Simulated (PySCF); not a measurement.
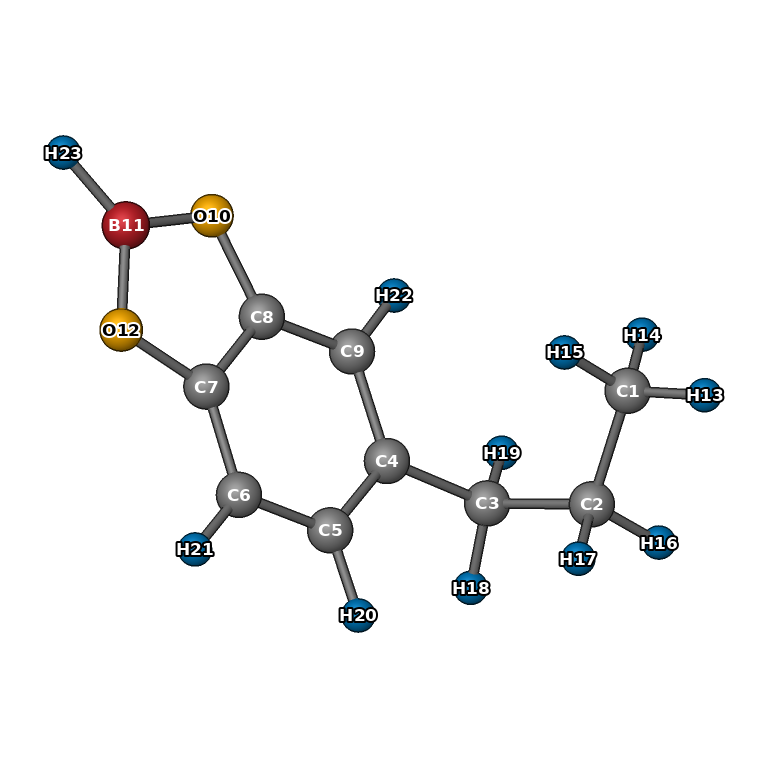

The questions are on ESP-fitted charges. Computed geometry: PBE0-D3(BJ)/def2-SVP optimisation. No frequency run is at hand to confirm it as a minimum. Level of theory: PBE0/pcSseg-1 in tetrahydrofuran (IEF-PCM) (PySCF 2.14.0).

**Which atom carries the highest charge (most positive or least negative)?**

B11 (0.52 e).

**And the lowest?**

C9 (−0.56 e).

Give the ESP-fitted charges atom by atom.

| atom | value (e) |
| --- | --- |
| C1 | −0.30 |
| C2 | 0.23 |
| C3 | −0.23 |
| C4 | 0.11 |
| C5 | −0.19 |
| C6 | −0.45 |
| C7 | 0.36 |
| C8 | 0.44 |
| C9 | −0.56 |
| O10 | −0.46 |
| B11 | 0.52 |
| O12 | −0.45 |
| H13 | 0.06 |
| H14 | 0.07 |
| H15 | 0.08 |
| H16 | −0.02 |
| H17 | −0.02 |
| H18 | 0.06 |
| H19 | 0.10 |
| H20 | 0.19 |
| H21 | 0.25 |
| H22 | 0.27 |
| H23 | −0.07 |

The PBE0/pcSseg-1 NMR shielding run behind this (23 atoms in its input) took 2.6 min (wall time) on one thread (processor not recorded).
